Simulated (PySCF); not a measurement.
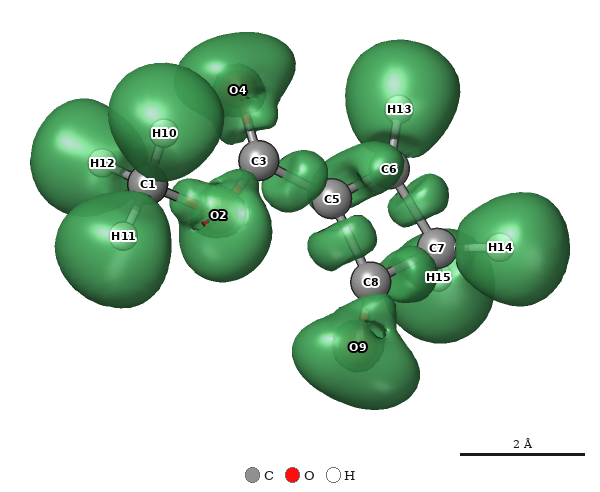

*C₆H₆O₃ (SMILES COC(=O)C1=CCC1=O). Isosurface of the ELF at 0.75 (green), seen at a tilt. Only the valence region is drawn (cores and ρ < 0.01 e/Å³ removed).*

Geometry: GFN2-xTB, NEB image 0 of 0 to 8.

All numbers below come from PBE0/pcSseg-1, SCF density, gas phase, non-relativistic (PySCF).

| atom | x (Å) | y (Å) | z (Å) |
| --- | --- | --- | --- |
| C | 2.9447 | 0.2048 | -0.3166 |
| O | 1.5542 | 0.4641 | -0.2048 |
| C | 0.7700 | -0.5975 | -0.0143 |
| O | 1.1670 | -1.7341 | 0.0669 |
| C | -0.6483 | -0.2090 | 0.0857 |
| C | -1.7782 | -0.9228 | 0.2746 |
| C | -2.7068 | 0.2623 | 0.2407 |
| C | -1.4070 | 1.0732 | 0.0238 |
| O | -1.1607 | 2.2280 | -0.1252 |
| H | 3.3163 | -0.2684 | 0.5948 |
| H | 3.4215 | 1.1691 | -0.4700 |
| H | 3.1394 | -0.4596 | -1.1612 |
| H | -1.9686 | -1.9720 | 0.4053 |
| H | -3.2364 | 0.4790 | 1.1673 |
| H | -3.4116 | 0.2910 | -0.5890 |

Question: Identify the bonds, lone pairs and shells in this picture.

Answer: The ELF exceeds this value in five regions between bonded C–C atoms (shared pairs), six regions around hydrogen nuclei and three regions on O in which the atom's valence shell and bonds are merged.

Values along some short contacts:
C–O (1.19 Å): the ELF peaks at about 0.85 between the atoms; a multiple bond. C–C (1.35 Å): the ELF peaks at about 0.90 between the atoms: a covalent bond.

Cost: the PBE0/pcSseg-1 NMR shielding run behind this (15 atoms in its input) needed 28 s (wall time) on one thread of Intel Xeon Platinum 8375C, with a peak memory of 0.82 GiB. The host was shared with other jobs.
